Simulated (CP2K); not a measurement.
## Near-edge X-ray absorption of acetic anhydride by TDDFT

Where do the core excitations of acetic anhydride lie (O K edge), and which settings decide that?

Calculated with CP2K 2026.2; linear-response TDDFT with core-valence separation, all-electron GAPW.

## 1. Starting point

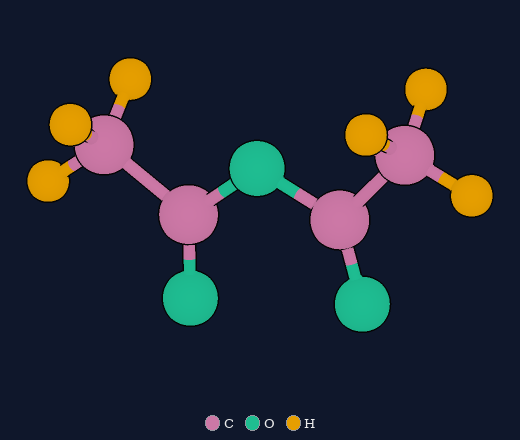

The starting structure, seen tilted (carbon pink, oxygen teal, hydrogen orange).

Bond lengths: C1–C2 1.502 Å, C2–O3 1.221 Å, C2–O4 1.358 Å, O4–C5 1.358 Å, C5–C6 1.502 Å, C5–O7 1.221 Å, C1–H8 1.093 Å, C1–H9 1.094 Å, C1–H10 1.093 Å, C6–H11 1.094 Å, C6–H12 1.093 Å, C6–H13 1.093 Å. Angles: C1–C2–O3 122.7°, C1–C2–O4 108.6°, O3–C2–O4 128.7°, C2–C1–H8 109.8°, C2–C1–H9 109.4°, C2–C1–H10 109.8°, H8–C1–H9 108.5°, H8–C1–H10 110.7°, H9–C1–H10 108.5°, C2–O4–C5 117.6°, O4–C5–C6 108.6°, O4–C5–O7 128.7°, C6–C5–O7 122.7°, C5–C6–H11 109.4°.

## 2. Relaxing the start structure

The start structure is a rough guess, built from the bonding pattern.

Contents of run.inp:

```
&GLOBAL
  PROJECT mol
  RUN_TYPE GEO_OPT
  PRINT_LEVEL LOW
  PREFERRED_DIAG_LIBRARY SCALAPACK
&END GLOBAL
&MOTION
  &GEO_OPT
    OPTIMIZER BFGS
    MAX_ITER 60
    MAX_FORCE 6.0E-4
    MAX_DR 6.0E-3
    RMS_DR 3.0E-3
  &END GEO_OPT
&END MOTION
&FORCE_EVAL
  &DFT
    BASIS_SET_FILE_NAME BASIS_MOLOPT_UZH
    POTENTIAL_FILE_NAME POTENTIAL_UZH
    CHARGE 0
    &MGRID
      CUTOFF 320
      REL_CUTOFF 40
    &END MGRID
    &SCF
      EPS_SCF 1.0E-6
      MAX_SCF 60
    &END SCF
    &XC
      &XC_FUNCTIONAL PBE
      &END XC_FUNCTIONAL
    &END XC
  &END DFT
  &SUBSYS
    &CELL
      ABC 14 14 14
      PERIODIC XYZ
    &END CELL
    &TOPOLOGY
      &CENTER_COORDINATES
      &END CENTER_COORDINATES
    &END TOPOLOGY
    &COORD
      C    -2.292000    0.354200    0.331100
      C    -1.136800    0.134400   -0.603400
      O    -1.268200    0.088400   -1.816300
      O    -0.002800    0.007600    0.133100
      C     1.161000   -0.199200   -0.535600
      C     2.275000   -0.308800    0.465900
      O     1.343700   -0.290800   -1.739200
      H    -2.136600    1.272100    0.903800
      H    -3.213800    0.458300   -0.248600
      H    -2.397300   -0.504300    0.999400
      H     3.220300   -0.475800   -0.058700
      H     2.093400   -1.156200    1.131900
      H     2.354100    0.620200    1.036400
    &END COORD
    &KIND C
      BASIS_SET TZV2P-MOLOPT-PBE-GTH-q4
      POTENTIAL GTH-PBE-q4
    &END KIND
    &KIND O
      BASIS_SET TZV2P-MOLOPT-PBE-GTH-q6
      POTENTIAL GTH-PBE-q6
    &END KIND
    &KIND H
      BASIS_SET TZV2P-MOLOPT-PBE-GTH-q1
      POTENTIAL GTH-PBE-q1
    &END KIND
  &END SUBSYS
&END FORCE_EVAL
```

The run is started by

```console
OMP_NUM_THREADS=2 cp2k.psmp -i run.inp -o run.out
```

Numbers of over 12 decimals in the logs are rounded to 6 here.

The program printed:

```text
 [... set-up and first SCF ...]
    16 DIIS/Diag.  0.13E-05    1.6     0.00000083       -74.3990449102 -2.76E-12
  *** SCF run converged in    16 steps ***
  Electronic density on regular grids:        -40.0000000022       -0.0000000022
  Core density on regular grids:               39.9999999979       -0.0000000021
  Total charge density on r-space grids:       -0.0000000042
  Total charge density g-space grids:          -0.0000000042
  Overlap energy of the core charge distribution:               2.50049e-06
[...]
Total charge density on r-space grids:        0.0000000613
  Total charge density g-space grids:           0.0000000613
  Overlap energy of the core charge distribution:               2.69566e-06
  Self energy of the core charge distribution:               -186.389688
  Core Hamiltonian energy:                                     55.115935
  Hartree energy:                                              76.430702
  Exchange-correlation energy:                                -19.565843
  Total energy:                                               -74.408891
 ENERGY| Total FORCE_EVAL ( QS ) energy [hartree]            -74.408891
```

Run time: 6.3 min. Hardware: 2 threads of Arm Neoverse V2, shared host; peak memory 1.6 GiB.

The optimisation converged. Bond lengths (Å): C1–C2 1.506, C2–O3 1.205, C2–O4 1.419, O4–C5 1.418, C5–C6 1.508, C5–O7 1.205, C–H 1.093 to 1.098.

## 3. O K edge, PBEh(45%), aug-cc-pVDZ

One atom of each bonding pattern is excited: O3 (bonded to C), counted 2 times and O4 (bonded to 2 C).

Contents of run.inp:

```
&GLOBAL
  PROJECT mol
  RUN_TYPE ENERGY
  PRINT_LEVEL LOW
  PREFERRED_DIAG_LIBRARY SCALAPACK
&END GLOBAL
&FORCE_EVAL
  &DFT
    BASIS_SET_FILE_NAME EMSL_BASIS_SETS
    POTENTIAL_FILE_NAME POTENTIAL
    AUTO_BASIS RI_XAS MEDIUM
    CHARGE 0
    &MGRID
      CUTOFF 300
      REL_CUTOFF 50
      NGRIDS 5
    &END MGRID
    &QS
      METHOD GAPW
    &END QS
    &POISSON
      PERIODIC NONE
      PSOLVER WAVELET
    &END POISSON
    &SCF
      SCF_GUESS ATOMIC
      EPS_SCF 1.0E-07
      MAX_SCF 60
    &END SCF
    &XC
      &XC_FUNCTIONAL
        &HYB_GGA_XC_PBEH
          _BETA 0.45
        &END HYB_GGA_XC_PBEH
      &END XC_FUNCTIONAL
      &HF
        FRACTION 0.45
        &MEMORY
          MAX_MEMORY 6000
        &END MEMORY
      &END HF
    &END XC
    &XAS_TDP
      &DONOR_STATES
        DEFINE_EXCITED BY_INDEX
        ATOM_LIST 3 4
        STATE_TYPES 1s 1s
        N_SEARCH 7
        LOCALIZE
      &END DONOR_STATES
      TAMM_DANCOFF T
      N_EXCITED 30
      GRID O 150 200
      &KERNEL
        RI_REGION 3
        &XC_FUNCTIONAL
          &HYB_GGA_XC_PBEH
            _BETA 0.45
          &END HYB_GGA_XC_PBEH
        &END XC_FUNCTIONAL
        &EXACT_EXCHANGE
          FRACTION 0.45
        &END EXACT_EXCHANGE
      &END KERNEL
    &END XAS_TDP
    &LOCALIZE
    &END LOCALIZE
  &END DFT
  &SUBSYS
    &CELL
      ABC 15 15 15
      PERIODIC NONE
    &END CELL
    &TOPOLOGY
      &CENTER_COORDINATES
      &END CENTER_COORDINATES
    &END TOPOLOGY
    &COORD
      C    -2.333237    0.359606    0.328234
      C    -1.217759    0.124461   -0.655513
      O    -1.318488    0.067523   -1.854979
      O    -0.006084   -0.020484    0.068115
      C     1.242625   -0.213090   -0.574714
      C     2.315900   -0.306919    0.480400
      O     1.397879   -0.282840   -1.767566
      H    -2.128955    1.261907    0.919832
      H    -3.272811    0.473572   -0.219142
      H    -2.404266   -0.480834    1.031282
      H     3.282703   -0.471246   -0.003538
      H     2.097395   -1.129119    1.174781
      H     2.345098    0.617462    1.072807
    &END COORD
    &KIND C
      BASIS_SET aug-cc-pVDZ
      POTENTIAL ALL
    &END KIND
    &KIND O
      BASIS_SET aug-cc-pVDZ
      POTENTIAL ALL
    &END KIND
    &KIND H
      BASIS_SET aug-cc-pVDZ
      POTENTIAL ALL
    &END KIND
  &END SUBSYS
&END FORCE_EVAL
```

The program printed:

```text
[banner, memory and clock lines left out]
 [... set-up lines ...]
 [... banner ...]
 TOTAL NUMBERS AND MAXIMUM NUMBERS
  Total number of            - Atomic kinds:                                   3
                             - Atoms:                                         13
                             - Shell sets:                                    86
                             - Shells:                                        93
                             - Primitive Cartesian functions:                161
                             - Cartesian basis functions:                    229
                             - Spherical basis functions:                    215
  Maximum angular momentum of the orbital basis functions:                     2
 SCF PARAMETERS         Density guess:                                    ATOMIC
                        max_scf:                                              60
                        max_scf_history:                                       0
                        max_diis:                                              4
                        eps_scf:                                        1.00E-07
                        eps_scf_history:                                0.00E+00
                        eps_diis:                                       1.00E-01
                        eps_eigval:                                     1.00E-05
                        level_shift [a.u.]:                             0.000000
                        Mixing method:                           DIRECT_P_MIXING
                        No outer SCF
 Extrapolation method: initial_guess
 Number of electrons:                                                         54
 Number of occupied orbitals:                                                 27
 Number of molecular orbitals:                                                27
 Number of orbital functions:                                                215
 Number of independent orbital functions:                                    215
 SCF WAVEFUNCTION OPTIMIZATION
  Step     Update method      Time    Convergence         Total energy    Change
     1 P_Mix/Diag. 0.40E+00   18.3     0.40279539      -382.9041104750 -3.83E+02
     2 P_Mix/Diag. 0.40E+00    4.2     0.26323010      -382.0602985685  8.44E-01
     3 P_Mix/Diag. 0.40E+00    4.2     0.17341980      -381.6965254117  3.64E-01
     4 P_Mix/Diag. 0.40E+00    4.2     0.11175024      -381.5329503400  1.64E-01
     5 P_Mix/Diag. 0.40E+00    4.2     0.07173152      -381.4551490329  7.78E-02
     6 DIIS/Diag.  0.51E-02    4.3     0.05102992      -381.4160314429  3.91E-02
     7 DIIS/Diag.  0.20E-02    4.2     0.00131775      -381.3687148459  4.73E-02
     8 DIIS/Diag.  0.97E-03    4.2     0.00111538      -381.3687236263 -8.78E-06
     9 DIIS/Diag.  0.14E-02    4.3     0.00044859      -381.3687243945 -7.68E-07
    10 DIIS/Diag.  0.23E-03    4.2     0.00012980      -381.3687253010 -9.06E-07
    11 DIIS/Diag.  0.85E-04    4.3     0.00004753      -381.3687253703 -6.93E-08
    12 DIIS/Diag.  0.42E-04    4.1     0.00001573      -381.3687253741 -3.81E-09
    13 DIIS/Diag.  0.20E-04    4.2     0.00000736      -381.3687253745 -4.00E-10
    14 DIIS/Diag.  0.20E-05    4.2     0.00000129      -381.3687253747 -1.99E-10
    15 DIIS/Diag.  0.16E-05    4.2     0.00000059      -381.3687253747 -2.96E-12
    16 DIIS/Diag.  0.53E-06    4.2     0.00000018      -381.3687253747 -1.65E-12
    17 DIIS/Diag.  0.22E-06    4.2     0.00000012      -381.3687253747  1.71E-13
    18 DIIS/Diag.  0.12E-06    4.3     0.00000003      -381.3687253747 -2.27E-13
  *** SCF run converged in    18 steps ***
  Electronic density on regular grids:        -40.9981934860       13.0018065140
  Core density on regular grids:               54.0000000000       -0.0000000000
  Hard and soft densities (Lebedev):         -254.7979473391     -241.7961400525
  Total Rho_soft + Rho1_hard - Rho1_soft      -54.0000007726
  Total charge density (r-space):              -0.0000007726
  Total Rho_soft + Rho0_soft (g-space):        -0.0000008732
  Overlap energy of the core charge distribution:               8.96112e-06
  Self energy of the core charge distribution:               -343.644191
  Core Hamiltonian energy:                                    -46.069353
  Hartree energy:                                             114.356629
  Exchange-correlation energy:                                -11.921134
  Hartree-Fock Exchange energy:                               -21.357300
  GAPW| Exc from hard and soft atomic rho1:                   -15.946208
  GAPW| local Eh = 1 center integrals:                        -56.787177
  Total energy:                                              -381.368725
  !===========================================================================!
  !                              XAS TDP                                      !
  !    Starting TDDFPT driven X-rays absorption spectroscopy calculations     !
  !===========================================================================!
  # Create and initialize the XAS_TDP environment
 LOCALIZE| The spread relative to a set of orbitals is computed
 LOCALIZE| Orbitals to be localized: Those with index between          1 and        7
 LOCALIZE| Spread defined by the Berry phase operator
 LOCALIZE| Optimal unitary transformation generated by Jacobi algorithm
  XAS_TDP| Reference calculation: Restricted Closed-Shell Kohn-Sham
  XAS_TDP| Tamm-Dancoff Approximation (TDA): On
  XAS_TDP| Transition Dipole Representation: VELOCITY
  XAS_TDP| EPS_PGF_XAS: 1.0E-05 (= EPS_PGF_ORB)
  XAS_TDP| EPS_FILTER: 1.0E-10
  XAS_TDP| Radial Grid(s) Info: Kind,  na,  nr
                                   O, 150, 200
  XAS_TDP| RI Region's Radius:  3.00 Ang
  XAS_TDP| XC Kernel Functional(s) used for the kernel:
 [... set-up lines ...]
  XAS_TDP| Exact Exchange Kernel: Yes
  EXACT_EXCHANGE| Scale: 0.450
  EXACT_EXCHANGE| Potential : Coulomb
  EXACT_EXCHANGE| EPS_SCREENING: 1.0E-08
  XAS_TDP| Overlap matrix occupation:  1.00
  # Localizing core orbitals for better identification
    Spread Functional     sum_in -w_i ln(|z_in|^2)    sum_in w_i(1-|z_in|^2)
                          sum_in w_i(1-|z_in|^2)/n
    Initial Spread (Berry) :                 5.2792941206        5.0181207320
                                             0.7168743903
    Localization by iterative Jacobi rotation
    Localization  for spin   1 converged in      2 iterations
    Spread Functional     sum_in -w_i ln(|z_in|^2)    sum_in w_i(1-|z_in|^2)
                          sum_in w_i(1-|z_in|^2)/n
    Total Spread (Berry) :                   0.5541178146        0.5537304786
                                             0.0791043541
  # Diagonalize localized MOs wrt the KS matrix in the subspace of each excited
    atom for better donor state identification.
  # Assign the relevant subset of the    7  lowest energy MOs to excited atoms
                    Associated    Associated        Distance to   MO spread (Ang^2)
  Spin  MO index    atom index     atom kind    MO center (Ang)   -w_i ln(|z_ij|^2)
     1         1             4             O          9.748E-05           1.498E-02
     1         2             3             O          1.349E-04           1.498E-02
  # Integrating the xc kernel on the atomic grids ...
      Excited atom, natoms in RI_REGION:
                 3                    7
                 4                   11
  # Computing the RI 3-center Coulomb integrals ...
  # Computing the RI 3-center Exchange integrals for batch    1(/   1) of 2 atoms of kind: O
  # Start of calculations for donor state of type 1s for atom   3 of kind O
    The following localized MO(s) have been associated with the donor state(s)
    based on the overlap with the components of a minimal STO basis:
                                             Spin   MO index     overlap(sum)
                                                1          2          0.99597
    The next best overlap for spin 1 is 0.00000 for MO with index    1
    Mulliken population analysis retricted to the associated MO(s) yields:
                                                  Spin  MO index     charge
                                                     1         2      0.996
    Calculations done:
    First singlet XAS excitation energy (eV):                527.093133
  # Start of calculations for donor state of type 1s for atom   4 of kind O
    The following localized MO(s) have been associated with the donor state(s)
    based on the overlap with the components of a minimal STO basis:
                                             Spin   MO index     overlap(sum)
                                                1          1          0.99610
    The next best overlap for spin 1 is 0.00000 for MO with index    1
    Mulliken population analysis retricted to the associated MO(s) yields:
                                                  Spin  MO index     charge
                                                     1         1      0.996
    Calculations done:
    First singlet XAS excitation energy (eV):                531.230898
  !===========================================================================!
  !     End of TDDFPT driven X-rays absorption spectroscopy calculations      !
  !===========================================================================!
 ENERGY| Total FORCE_EVAL ( QS ) energy [hartree]           -381.368725
```

Run time: 1.7 min. Hardware: 2 threads; peak memory 2.8 GiB.

215 basis functions. The leading line of an atom is its first one with 35 % of the strongest within 2.5 eV of its lowest line over the strength cut. The first lines with a strength over 0.0015, states within 0.01 eV together:

```csv
atom,energy (eV),states,"strength, one atom"
"O3 (bonded to C), 2 alike",527.09,1,0.0431
,533.84,1,0.0034
,534.14,1,0.0031
,534.55,1,0.0015
,534.89,1,0.0046
,535.35,1,0.0053
,536.05,1,0.0016
O4 (bonded to 2 C),531.46,1,0.0250
,533.73,1,0.0179
,533.76,1,0.0126
,534.62,1,0.0330
,534.89,1,0.0018
,535.10,1,0.0077
,535.35,1,0.0026
```

On this uncorrected scale the thresholds (GW2X ionisation energy less its shift, from the run below) lie at O3 533.3 and O4 534.9 eV; lines above them are discretised continuum.

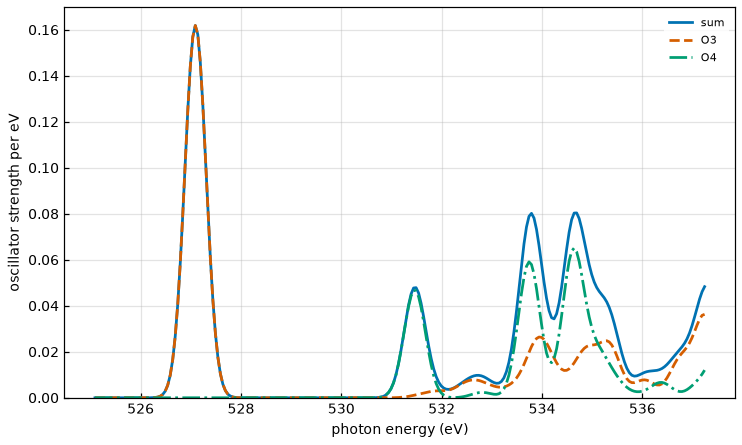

The O K spectrum of all atoms, Gaussian full width 0.5 eV.

## 4. GW2X correction, O K edge

Changed: GW2X switched on. The orbitals of the earlier run with this functional and basis are copied in, so most of the SCF is skipped.

Changes to run.inp since step 3:

```diff
@@ -25,3 +25,3 @@
     &SCF
-      SCF_GUESS ATOMIC
+      SCF_GUESS RESTART
       EPS_SCF 1.0E-07
@@ -64,2 +64,4 @@
       &END KERNEL
+      &GW2X
+      &END GW2X
     &END XAS_TDP
```

The program printed:

```text
 [... SCF ...]
 Total energy:                                              -381.368725
 [...]
  # Start of calculations for donor state of type 1s for atom   3 of kind O
    The following localized MO(s) have been associated with the donor state(s)
    based on the overlap with the components of a minimal STO basis:
                                             Spin   MO index     overlap(sum)
                                                1          2          0.99597
    The next best overlap for spin 1 is 0.00000 for MO with index    1
    Mulliken population analysis retricted to the associated MO(s) yields:
                                                  Spin  MO index     charge
                                                     1         2      0.996
    - GW2X correction for donor MO with spin  1 and MO index    2:
                             iteration                convergence (eV)
                                     1                       16.503501
                                     2                        4.836872
                                     3                        0.139723
                                     4                        0.000095
      Final GW2X shift for this donor MO (eV):   5.044411
    Calculations done:
    First singlet XAS excitation energy (eV):                532.137544
    Ionization potentials for XPS (GW2X):                    538.301650
  # Start of calculations for donor state of type 1s for atom   4 of kind O
    The following localized MO(s) have been associated with the donor state(s)
    based on the overlap with the components of a minimal STO basis:
                                             Spin   MO index     overlap(sum)
                                                1          1          0.99610
    The next best overlap for spin 1 is 0.00000 for MO with index    1
    Mulliken population analysis retricted to the associated MO(s) yields:
                                                  Spin  MO index     charge
                                                     1         1      0.996
    - GW2X correction for donor MO with spin  1 and MO index    1:
                             iteration                convergence (eV)
                                     1                       17.339954
                                     2                        4.740588
                                     3                        0.126252
                                     4                        0.000074
      Final GW2X shift for this donor MO (eV):   4.307903
    Calculations done:
    First singlet XAS excitation energy (eV):                535.538804
    Ionization potentials for XPS (GW2X):                    539.207526
  !===========================================================================!
  !     End of TDDFPT driven X-rays absorption spectroscopy calculations      !
  !===========================================================================!
 ENERGY| Total FORCE_EVAL ( QS ) energy [hartree]           -379.604750
```

Wall time 33 s (2 threads); peak memory 2.9 GiB; 57 s of CPU time.

The closing ENERGY line (-379.605 Ha) differs from the SCF total energy (-381.369 Ha); it is printed after the GW2X step and isn't used here.

Against PBEh(45%) in aug-cc-pVDZ, the leading lines move by +5.05 eV (O3, to 532.14) and +4.31 eV (O4, to 535.77).

```
atom  GW2X shift (eV)  core ionisation energy (eV)  leading line (eV)  term value (eV)
  O3             5.04                       538.30             532.14             6.16
  O4             4.31                       539.21             535.77             3.44
```

(Continued in part 2 of 2.)

[Banner, clock and machine lines of the logs are left out without a mark of their own.]

[Logs are printed without paths, hosts, clocks, repeated set-up lines and the standing remarks that a program may print on its own settings, such as how far it seeks lower states.]

[Hosts, paths, dates, database ids (printed as entryN), source tags and the programs' standing remarks are cut or masked in the printed files.]
